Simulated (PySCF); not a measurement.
**What a change does: single-point calculation on C3H9Ra**

System: C3H9Ra, charge −1.
Method of run 1: RKS PBE0, Ra CRENBL with ECP78, C def2-SVP, H def2-SVP; non-relativistic Hamiltonian with a scalar-relativistic core potential; density fitting (PySCF 2.14.0).

Text and figures count atoms from 1; the logs count them from 0 in places.

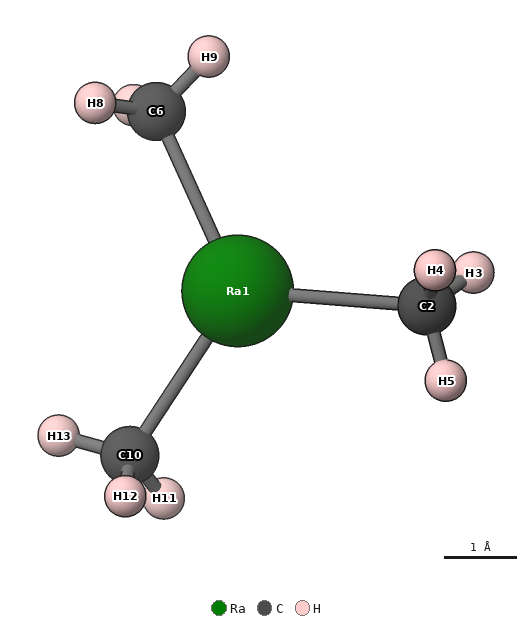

Figure 1. The input geometry (ball-and-stick view, seen at a tilt; atoms are numbered from 1 in the order of the input). Sticks mark near contacts.

### Input, run 1
```python
mol = gto.M(atom='''
Ra     0.00000     0.00000     0.00000
C      2.80250     0.00000     0.00000
H      3.16580     0.51380    -0.89000
H      3.16580     0.51380     0.89000
H      3.16580    -1.02770     0.00000
C     -1.40120     2.42700     0.00000
H     -2.02790     2.48470    -0.89000
H     -2.02790     2.48470     0.89000
H     -0.69290     3.25550     0.00000
C     -1.40130    -2.42700     0.00000
H     -1.13790    -2.99860    -0.89000
H     -1.13790    -2.99860     0.89000
H     -2.47290    -2.22780     0.00000''',
    basis={'Ra': 'CRENBL', 'C': 'def2-SVP', 'H': 'def2-SVP'},
    ecp={'Ra': 'CRENBL'},
    charge=-1, spin=0)
mf = dft.RKS(mol, xc='PBE0')
mf.grids.atom_grid = (50, 194)  # f atoms: at least (60, 302), unpruned
mf = mf.density_fit()  # Ra AutoAux, C def2-universal-JKFIT, H def2-universal-JKFIT
mf.conv_tol = 1e-08; mf.max_cycle = 55
mf.kernel(dm0)
```

The script is an equivalent of the set-up of the self-consistent field. The run itself was carried out by a driver, which started from the orbitals of the step before it where there was one and computed the further properties.

Launched with:
```bash
OMP_NUM_THREADS=2 python <driver script>
```

Hardware: 2 threads of Intel Xeon (Sapphire Rapids), 64 GiB of memory available, shared host.

### Output (run 1)
```
init E= -150.20069985047
  HOMO = 0.0537620731967487  LUMO = 0.0570742041087423  gap/eV = 0.09013
cycle= 1 E= -142.761666209162  delta_E= 7.44  |g|= 1.52  |ddm|= 13.5
  HOMO = -0.156369660415642  LUMO = 0.094663491573148  gap/eV = 6.83096
cycle= 2 E= -142.523128396565  delta_E= 0.239  |g|= 1.89  |ddm|= 14.4
  HOMO = 0.00876945376947292  LUMO = 0.107876586080517  gap/eV = 2.69684
cycle= 3 E= -143.495426023186  delta_E= -0.972  |g|= 0.15  |ddm|=  2.8
  HOMO = -0.0137514843507442  LUMO = 0.0934209184190748  gap/eV = 2.91631
cycle= 4 E= -143.503866597931  delta_E= -0.00844  |g|= 0.0451  |ddm|= 1.65
  HOMO = -0.00524566657870971  LUMO = 0.099094449009757  gap/eV = 2.83924
cycle= 5 E= -143.504521984518  delta_E= -0.000655  |g|= 0.00461  |ddm|= 0.25
  HOMO = -0.00613429439616824  LUMO = 0.0991583145443453  gap/eV = 2.86516
cycle= 6 E= -143.504532455281  delta_E= -1.05e-05  |g|= 0.00065  |ddm|= 0.0167
  HOMO = -0.00601542816683177  LUMO = 0.0992497388154081  gap/eV = 2.86441
cycle= 7 E= -143.504532778028  delta_E= -3.23e-07  |g|= 0.000131  |ddm|= 0.00383
  HOMO = -0.00599593185765049  LUMO = 0.0992644758405706  gap/eV = 2.86428
cycle= 8 E= -143.504532786551  delta_E= -8.52e-09  |g|= 8.16e-05  |ddm|= 0.000939
  HOMO = -0.00599047176280292  LUMO = 0.099266493481163  gap/eV = 2.86419
Extra cycle  E= -143.504532784601  delta_E= 1.95e-09  |g|= 0.000118  |ddm|= 0.000369
converged SCF energy = -143.504532784601
```

For run 2 the input was changed thus:
```diff
-Ra     0.00000     0.00000     0.00000
-C      2.80250     0.00000     0.00000
-H      3.16580     0.51380    -0.89000
-H      3.16580     0.51380     0.89000
-H      3.16580    -1.02770     0.00000
-C     -1.40120     2.42700     0.00000
-H     -2.02790     2.48470    -0.89000
-H     -2.02790     2.48470     0.89000
-H     -0.69290     3.25550     0.00000
-C     -1.40130    -2.42700     0.00000
-H     -1.13790    -2.99860    -0.89000
-H     -1.13790    -2.99860     0.89000
-H     -2.47290    -2.22780     0.00000''',
+Ra     0.00000     0.00000    -0.11750
+C      2.82986    -0.00448     0.56860
+H      3.49791     0.25062    -0.28795
+H      3.10093     0.73374     1.35673
+H      3.21839    -0.97819     0.94483
+C     -1.41105     2.45297     0.56860
+H     -1.96600     2.90397    -0.28795
+H     -2.18590     2.31862     1.35673
+H     -0.76206     3.27631     0.94483
+C     -1.41881    -2.44849     0.56860
+H     -1.53191    -3.15459    -0.28795
+H     -0.91503    -3.05235     1.35673
+H     -2.45633    -2.29811     0.94483''',
```

What does this change do to the results?

With the same method and basis, run 2 lies 7.7 kcal/mol lower. The HOMO goes from −0.16 to −0.61 eV. The LUMO goes from 2.70 to 2.31 eV. The SCF takes 9 iterations against 8.

### Output (run 2)
```
init E= -150.023214215223
  HOMO = 0.0381994718136308  LUMO = 0.0446642251561204  gap/eV = 0.17591
cycle= 1 E= -142.486821978885  delta_E= 7.54  |g|=  1.7  |ddm|= 17.2
  HOMO = -0.204930006854472  LUMO = 0.0812093423848369  gap/eV = 7.78625
cycle= 2 E= -142.100436052971  delta_E= 0.386  |g|= 2.25  |ddm|= 18.2
  HOMO = -0.0156360208945212  LUMO = 0.104728003599801  gap/eV = 3.27527
cycle= 3 E= -143.496306103599  delta_E= -1.4  |g|= 0.214  |ddm|=    3
  HOMO = -0.0303421634386474  LUMO = 0.0789725280029057  gap/eV = 2.97460
cycle= 4 E= -143.51588370101  delta_E= -0.0196  |g|= 0.0525  |ddm|= 2.46
  HOMO = -0.020666653456189  LUMO = 0.0846173722780836  gap/eV = 2.86492
cycle= 5 E= -143.516779531771  delta_E= -0.000896  |g|= 0.00901  |ddm|= 0.291
  HOMO = -0.0224043155455543  LUMO = 0.0845750889587329  gap/eV = 2.91106
cycle= 6 E= -143.516809138122  delta_E= -2.96e-05  |g|= 0.000883  |ddm|= 0.0247
  HOMO = -0.0223585449272918  LUMO = 0.0847656133947225  gap/eV = 2.91500
cycle= 7 E= -143.516809697699  delta_E= -5.6e-07  |g|= 0.000506  |ddm|= 0.00432
  HOMO = -0.0223206242461006  LUMO = 0.0847809140168412  gap/eV = 2.91438
cycle= 8 E= -143.516809804206  delta_E= -1.07e-07  |g|= 7.15e-05  |ddm|= 0.00163
  HOMO = -0.0223140026452981  LUMO = 0.0847893835296443  gap/eV = 2.91443
cycle= 9 E= -143.516809808135  delta_E= -3.93e-09  |g|= 4.47e-05  |ddm|= 0.000447
  HOMO = -0.022311540025695  LUMO = 0.0847900305992173  gap/eV = 2.91438
Extra cycle  E= -143.516809807651  delta_E= 4.85e-10  |g|= 6.33e-05  |ddm|= 0.000201
converged SCF energy = -143.516809807651
```

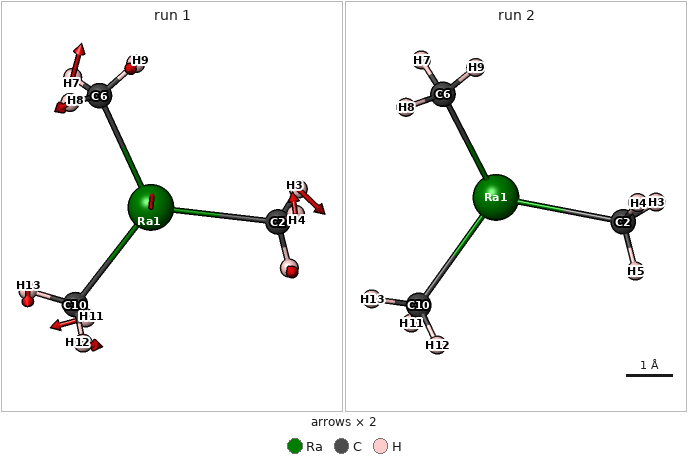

Figure 2. The two input geometries at one scale (ball-and-stick view, seen at a tilt). The red arrows on the first give the shifts of the atoms after the best rigid fit, magnified 2 times. The atom that moves furthest after the best rigid fit is Ra1 (0.70 Å). Largest moves by element: Ra 0.70 Å, H 0.42 Å, C 0.03 Å. Among the contacts that change: Ra1–C10 2.802 → 2.912 Å, C10–H11 1.090 → 1.116 Å, C10–H12 1.090 → 1.113 Å.

### The two runs side by side

| quantity | run 1 | run 2 |
| --- | --- | --- |
| outcome | converged | converged |
| total energy (hartree) | −143.504533 | −143.516810 |
| HOMO (eV) | −0.16 | −0.61 |
| LUMO (eV) | 2.70 | 2.31 |
| SCF iterations | 8 | 9 |
| basis functions | 127 | 127 |
| wall time (shared host) | 3.5 s | 2.9 s |
